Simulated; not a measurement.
**H$_{4}$O$_{2}$Si: density, localisation and related maps**

```tsv
atom	x (Å)	y (Å)	z (Å)
Si	0.1035	-0.0166	0.1837
H	0.3264	-0.0453	1.6230
O	1.7112	-0.2041	-0.1508
H	2.2244	-0.7597	0.4578
H	-0.3523	1.2266	-0.4763
O	-0.9527	-1.1562	-0.3528
H	-0.9781	-2.0129	0.1097
```

Not at a stationary point (largest force 1.3 eV/Å).

Level of theory: RKS LDA/def2-mTZVP.

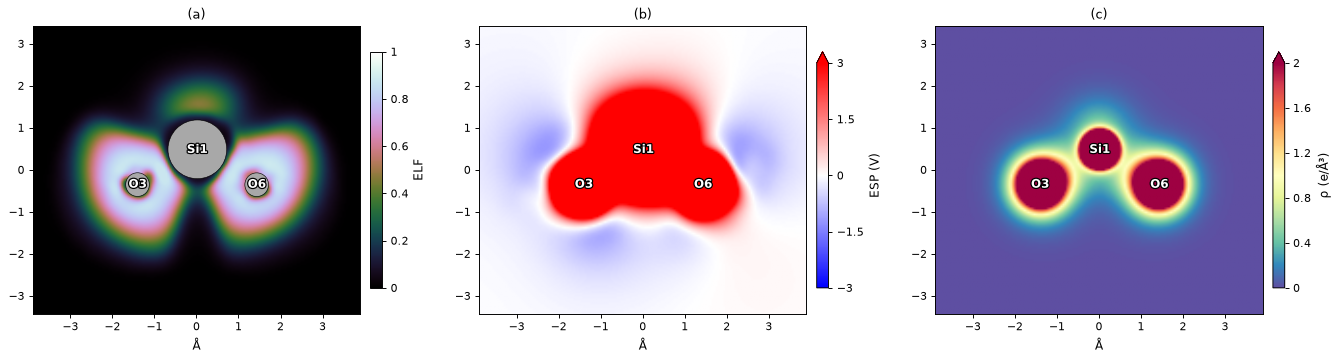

Figure 1. (a) electron localisation function; (b) electrostatic potential; (c) total electron density on the plane of atoms O3, Si1 and O6. Grey discs cover the atomic cores in the ELF map.

Interpret the plot.

- The plane passes through Si and O nuclei.
- Si–O (1.64 Å): the density is about 1.2 e/Å³ at the midpoint; the ELF peaks at about 0.85 between the atoms, as expected for a shared but strongly polarised pair.
- The ELF also peaks beside O3 and O6, away from the bonds: lone-pair regions.
- In this plane, outside the dense part of the molecule, the potential is most negative (−1.2 V) near O3.

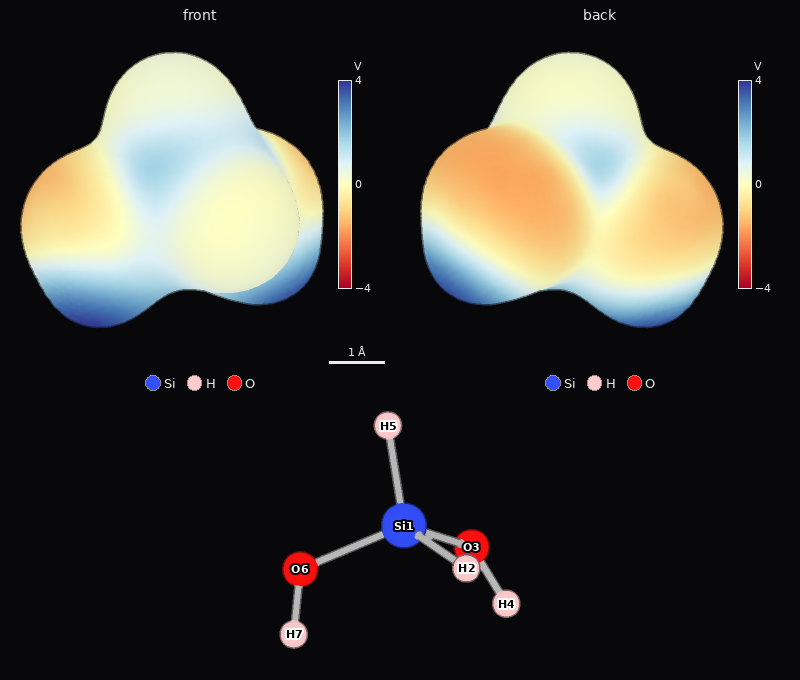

Figure 2. The electrostatic potential painted on the density surface at 0.004 e/bohr³, seen from the front and from behind; the colour scale runs from red (negative) to blue (positive). The bare structure is drawn below in the same view.

Which sites attract a positive test charge, and which a negative one?

A positive charge is drawn to the negative regions and a negative charge to the positive ones. The most negative region (about −1.6 V) lies over O3, the most positive (about +3.8 V) over H7. O3 is a likely acceptor of a hydrogen bond.

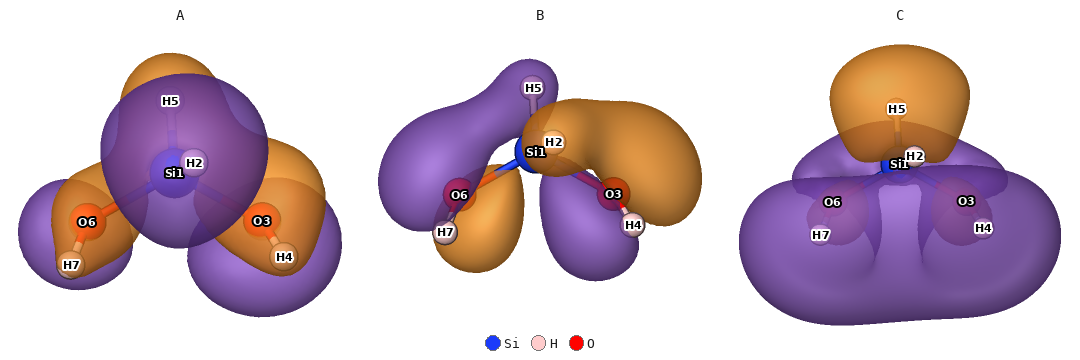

Figure 3. Three frontier orbitals at ±0.06 Å⁻³ᐟ² (orange and purple are the two phases), in no order.

Which picture is the HOMO−1, the HOMO and the LUMO?

B is the HOMO−1 (−7.71 eV). By Hirshfeld shares it lies mainly on O3 (about 50 %) and O6 (about 35 %); largely a combination of lone pairs on O3 and O6. A is the HOMO (−7.14 eV). Its weight (Hirshfeld) is mainly on O3 (about 40 %), H2 (about 20 %), Si1 (about 20 %) and O6 (about 10 %). C is the LUMO (−0.77 eV). Its weight (Hirshfeld) is mainly on Si1 (about 35 %), H7 (about 20 %), H4 (about 15 %), O6 (about 10 %) and O3 (about 10 %).

What is the HOMO–LUMO gap?

6.37 eV between the orbital energies.

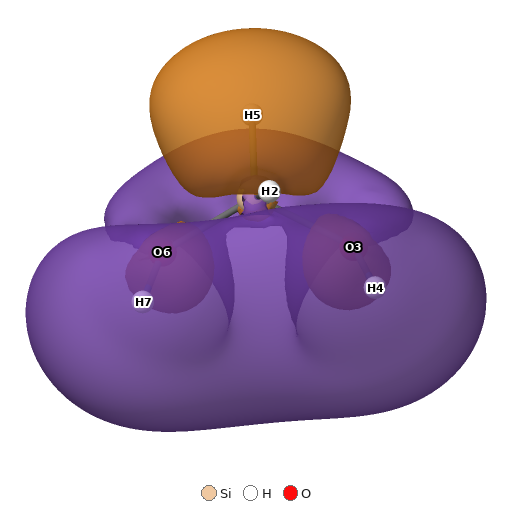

Figure 4. The LUMO at ±0.06 Å⁻³ᐟ² (orange and purple are the two phases), seen at a tilt.

Where does this orbital lie, and at what energy?

By Hirshfeld shares it lies mainly on Si1 (about 35 %), H7 (about 20 %), H4 (about 15 %), O6 (about 10 %) and O3 (about 10 %). Its energy is −0.77 eV.

Timing: the LDA/def2-mTZVP relaxation behind this (7 atoms in its input) took 10 s (wall time) on one thread of Arm Neoverse V1, with a peak memory of 0.13 GiB. Launch command: `dft run input.yaml --threads 1 --pin off --max-ram 2048MiB --backend cpu --events-out ev --progress --plain --runs-dir out`. The host was shared, and the program was a development build.
